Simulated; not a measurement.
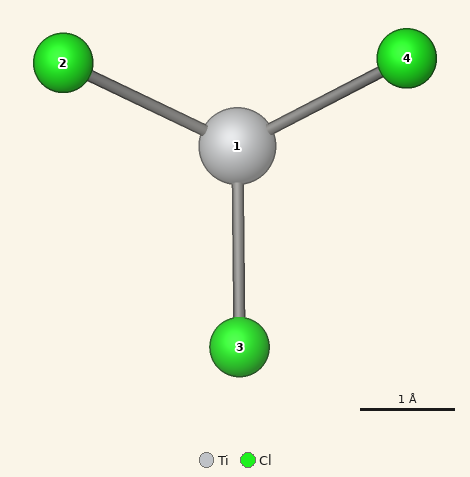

**Figure 1.** The input geometry (ball-and-stick view, seen on its broad side; atoms are numbered from 1 in the order of the input). Sticks mark near contacts.

**Geometry relaxation, with input and output: TiCl3**

System: TiCl3, multiplicity 2.
Method: r2SCAN/def2-SVP, UKS.

Figures and captions count atoms from 1; the log counts them from 0 in places.

### Input
```yaml
crystal:
  periodic: [false, false, false]
  atoms:
    - {symbol: Ti, position_ang: [0.416000, -0.273300, -0.459100]}
    - {symbol: Cl, position_ang: [1.922500, -1.442100, 0.599700]}
    - {symbol: Cl, position_ang: [-0.771400, -1.594700, -1.742800]}
    - {symbol: Cl, position_ang: [1.232300, 1.358700, -1.654500]}
basis:
  gaussian:
    orbitals: def2-SVP
magnetization:
  spin_polarized: true
  initial_magnetization: 1
hamiltonian:
  xc: {name: r2SCAN}
relax: {}
```

Hardware: 1 thread of Arm Neoverse V1, 24 GiB of memory available, shared host.

Run as:
```bash
dft run run.yaml --threads 1 --pin off --max-ram 3480MiB --events-out events.jsonl --progress --plain --runs-dir runs
```

### Log
```
The last accepted step is kept in runs//last_step.txt (removed where the run ends without a failure and the disk answers)
Functional definition: r2SCAN
  name "r2SCAN"
  parameter k0 = 0.174
  parameter k1 = 0.065
  parameter a1 = 4.9479
  exchange = r2scan_x(k0 = k0, k1 = k1, a1 = a1)
  correlation = r2scan_c
965 factors; their error is unknown
mean field evaluation 1: about -60670.1359 eV, gradient 1.2e1 eV
mean field evaluation 2: about -60669.7369 eV, gradient 1.4e1 eV
mean field evaluation 4: about -60670.9162 eV, gradient 1.5e0 eV
mean field evaluation 8: about -60670.9226 eV, gradient 8.3e-2 eV
mean field evaluation 16: about -60670.8707 eV, gradient 2.3e-3 eV
mean field evaluation 32: about -60670.8673 eV, gradient 7.6e-1 eV
mean field -60670.87073498 eV, -2229.6133753175 hartree, gradient 2.5e-5 eV, S^2 0.757757; 6 other end points of the search recorded, 0 dependent functions left out
the calculation of the forces begins
reference -60670.87078659 eV, -2229.6133772141 hartree; 37, 36 occupied and 48, 49 virtual orbitals, 965 factors
relax step   1: F+E_penalty+E_count = -60670.87073498 eV  Δ(F+E_penalty+E_count) = +0.000e0 eV  max|allowed force component| = 6.265e-1 eV/Å  Δτ_max = 0.0000 Å  (125 SCF iters, accepted)
these checks for a lower state are left out or cut short: starts, cluster_reference, orbital_swaps, neighbouring_geometries, increment
965 factors; their error is unknown
mean field -60670.98737756 eV, -2229.6176618532 hartree, gradient 1.2e-5 eV, S^2 0.758055; 0 other end points of the search recorded, 0 dependent functions left out
the calculation of the forces begins
reference -60670.98743043 eV, -2229.6176637961 hartree; 37, 36 occupied and 48, 49 virtual orbitals, 965 factors
relax step   2: F+E_penalty+E_count = -60670.98737756 eV  Δ(F+E_penalty+E_count) = -1.166e-1 eV  max|allowed force component| = 3.937e-1 eV/Å  Δτ_max = 0.1293 Å  (48 SCF iters, accepted)
these checks for a lower state are left out or cut short: starts, cluster_reference, orbital_swaps, neighbouring_geometries, increment
965 factors; their error is unknown
mean field evaluation 64: about -60671.0748 eV, gradient 2.4e-5 eV
mean field -60671.07482447 eV, -2229.6208754678 hartree, gradient 2.4e-5 eV, S^2 0.758110; 0 other end points of the search recorded, 0 dependent functions left out
the calculation of the forces begins
reference -60671.07487811 eV, -2229.6208774390 hartree; 37, 36 occupied and 48, 49 virtual orbitals, 965 factors
relax step   3: F+E_penalty+E_count = -60671.07482447 eV  Δ(F+E_penalty+E_count) = -8.745e-2 eV  max|allowed force component| = 1.325e-1 eV/Å  Δτ_max = 0.2000 Å  (43 SCF iters, accepted)
these checks for a lower state are left out or cut short: starts, cluster_reference, orbital_swaps, neighbouring_geometries, increment
965 factors; their error is unknown
mean field -60671.09512503 eV, -2229.6216214994 hartree, gradient 1.2e-5 eV, S^2 0.758116; 0 other end points of the search recorded, 0 dependent functions left out
the calculation of the forces begins
reference -60671.09517885 eV, -2229.6216234774 hartree; 37, 36 occupied and 48, 49 virtual orbitals, 965 factors
relax step   4: F+E_penalty+E_count = -60671.09512503 eV  Δ(F+E_penalty+E_count) = -2.030e-2 eV  max|allowed force component| = 1.126e-2 eV/Å  Δτ_max = 0.1584 Å  (44 SCF iters, accepted)
these checks for a lower state are left out or cut short: starts, cluster_reference, orbital_swaps, neighbouring_geometries, increment
965 factors; their error is unknown
mean field -60671.09529295 eV, -2229.6216276704 hartree, gradient 1.2e-5 eV, S^2 0.758128; 0 other end points of the search recorded, 0 dependent functions left out
the calculation of the forces begins
reference -60671.09534680 eV, -2229.6216296493 hartree; 37, 36 occupied and 48, 49 virtual orbitals, 965 factors
relax step   5: F+E_penalty+E_count = -60671.09529295 eV  Δ(F+E_penalty+E_count) = -1.679e-4 eV  max|allowed force component| = 1.246e-3 eV/Å  Δτ_max = 0.0144 Å  (40 SCF iters, accepted)
965 factors; their error is unknown
mean field evaluation 96: about -60671.0953 eV, gradient 1.0e-3 eV
```

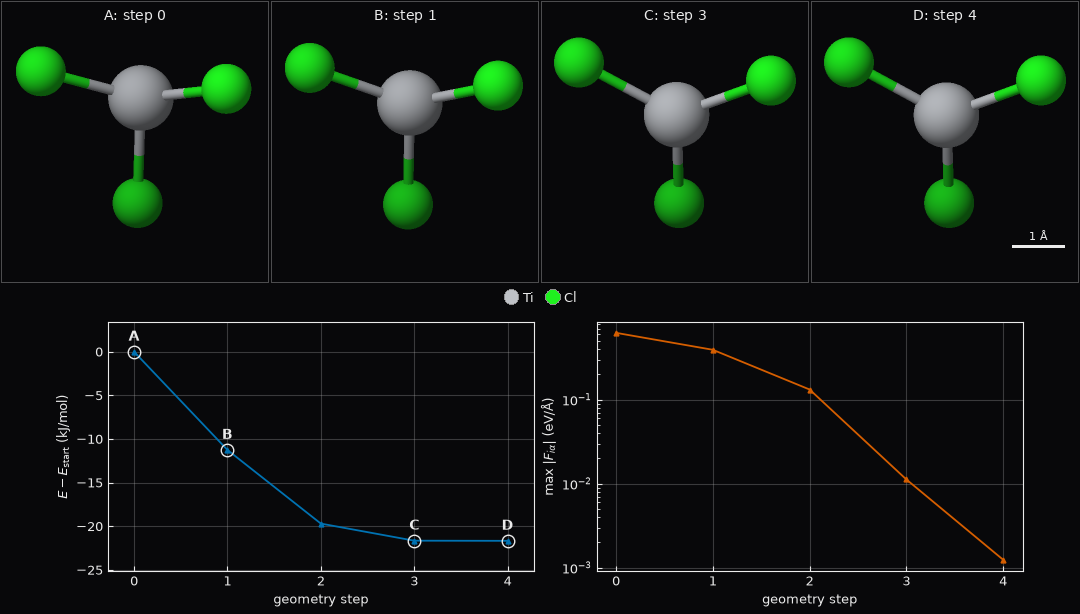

**Figure 2.** Frames of the relaxation (ball-and-stick view, seen at a tilt) above the curves, on which the letters mark them (the first geometry is step 0 here and step 1 in the log).

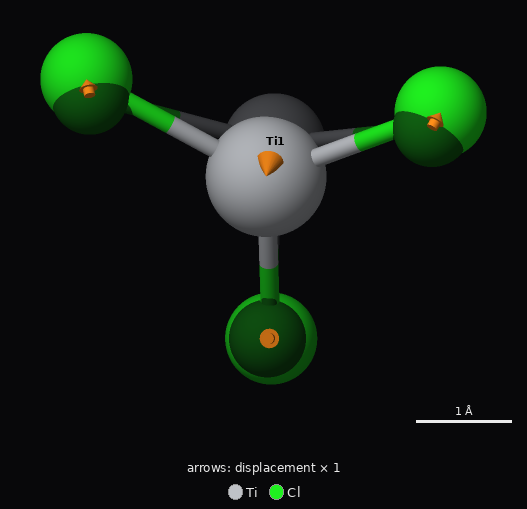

**Figure 3.** Start (faint) and end (solid) with the displacements as orange arrows, at true length (ball-and-stick view, seen at a tilt). The two geometries are laid on each other by the best rigid fit. Over 4 geometry steps the energy falls by 21.7 kJ/mol. Largest force component: 0.63 eV/Å at the start, 0.0012 eV/Å at the end. The largest move after the best rigid fit is that of Ti1, 0.50 Å. By element the largest moves are Ti 0.50 Å, Cl 0.21 Å. Among the contacts that change: Ti1–Cl2 2.181 → 2.188 Å. Among the angles that change: Cl3–Ti1–Cl4 109.4° → 120.0°, Cl2–Ti1–Cl3 109.6° → 120.0°, Cl2–Ti1–Cl4 114.1° → 120.0°. (Atoms are counted from 1 in the order of the input.)

```
mean field -60671.09529295 eV, -2229.6216276704 hartree, gradient 1.3e-5 eV, S^2 0.758128; 5 other end points of the search recorded, 0 dependent functions left out
the calculation of the forces begins
reference -60671.09534680 eV, -2229.6216296493 hartree; 37, 36 occupied and 48, 49 virtual orbitals, 965 factors
Total energy: -60671.09534680 eV, -2229.6216296493 hartree
Atom 0 at     0.698558    -0.487140    -0.812843 Å, force     0.001246    -0.000593    -0.001196 eV/Å
Atom 1 at     1.895928    -1.384557     0.783561 Å, force    -0.000933     0.000702    -0.000360 eV/Å
Atom 2 at    -0.977798    -1.595325    -1.678391 Å, force     0.000279     0.000666     0.000747 eV/Å
Atom 3 at     1.182712     1.515622    -1.549027 Å, force    -0.000591    -0.000775     0.000809 eV/Å
Dipole moment:    -0.001376     0.000785     0.001402 e Å
```

### Trajectory as extended XYZ (Å, eV, eV/Å), 5 frames, from step=1 to step=5
```
4
Properties=species:S:1:pos:R:3:forces:R:3 step=1 energy=-60670.87073
Ti    0.4160   -0.2733   -0.4591    0.2185  -0.4370  -0.6265
Cl    1.9225   -1.4421    0.5997    0.0002   0.0791   0.2704
Cl   -0.7714   -1.5947   -1.7428   -0.1778   0.1215   0.2099
Cl    1.2323    1.3587   -1.6545   -0.0409   0.2364   0.1462
4
Properties=species:S:1:pos:R:3:forces:R:3 step=2 energy=-60670.98738
Ti    0.4751   -0.3356   -0.5558    0.3100  -0.2371  -0.3937
Cl    1.9400   -1.4218    0.6628   -0.1431   0.1165   0.0699
Cl   -0.8564   -1.6148   -1.7401   -0.0509   0.1173   0.1625
Cl    1.2407    1.4208   -1.6236   -0.1160   0.0032   0.1613
4
Properties=species:S:1:pos:R:3:forces:R:3 step=3 energy=-60671.07482
Ti    0.5940   -0.4174   -0.6942    0.1150  -0.0780  -0.1325
Cl    1.9243   -1.4061    0.7371   -0.0542   0.0422   0.0203
Cl   -0.9326   -1.6116   -1.7124   -0.0177   0.0399   0.0549
Cl    1.2137    1.4837   -1.5871   -0.0431  -0.0040   0.0573
4
Properties=species:S:1:pos:R:3:forces:R:3 step=4 energy=-60671.09512
Ti    0.6896   -0.4815   -0.8030    0.0113  -0.0043  -0.0096
Cl    1.8987   -1.3861    0.7799   -0.0001  -0.0006   0.0077
Cl   -0.9745   -1.5969   -1.6815   -0.0091  -0.0021   0.0004
Cl    1.1856    1.5132   -1.5520   -0.0021   0.0069   0.0015
4
Properties=species:S:1:pos:R:3:forces:R:3 step=5 energy=-60671.09529
Ti    0.6986   -0.4871   -0.8128    0.0012  -0.0006  -0.0012
Cl    1.8959   -1.3846    0.7836   -0.0009   0.0007  -0.0004
Cl   -0.9778   -1.5953   -1.6784    0.0003   0.0007   0.0007
Cl    1.1827    1.5156   -1.5490   -0.0006  -0.0008   0.0008
```

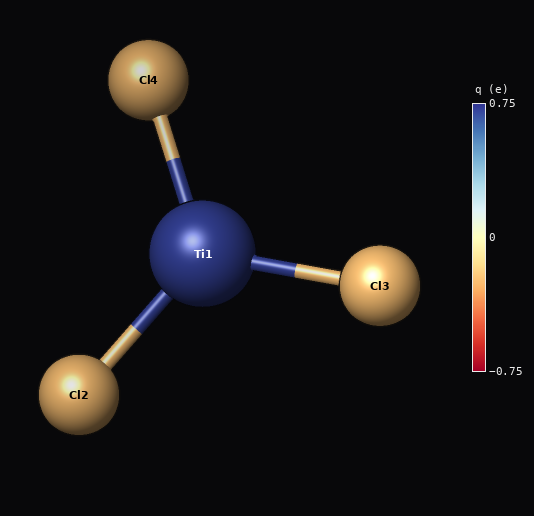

**Figure 4.** Mulliken charges, as the colour of each atom (ball-and-stick view, seen at a tilt; atoms are numbered from 1 in the order of the input). By element: Ti +0.72 and Cl −0.24 e.

### Summary

| quantity | value |
| --- | --- |
| outcome | converged |
| total energy | −2229.621630 hartree |
| basis functions | 85 |
| largest force | 0.002 eV/Å |
| ⟨S²⟩ | 0.758 |
| SCF solution under orbital rotations | stable |
| dipole moment | 0.01 D |
| wall time | 2.3 min |
| peak memory | 0.27 GiB |
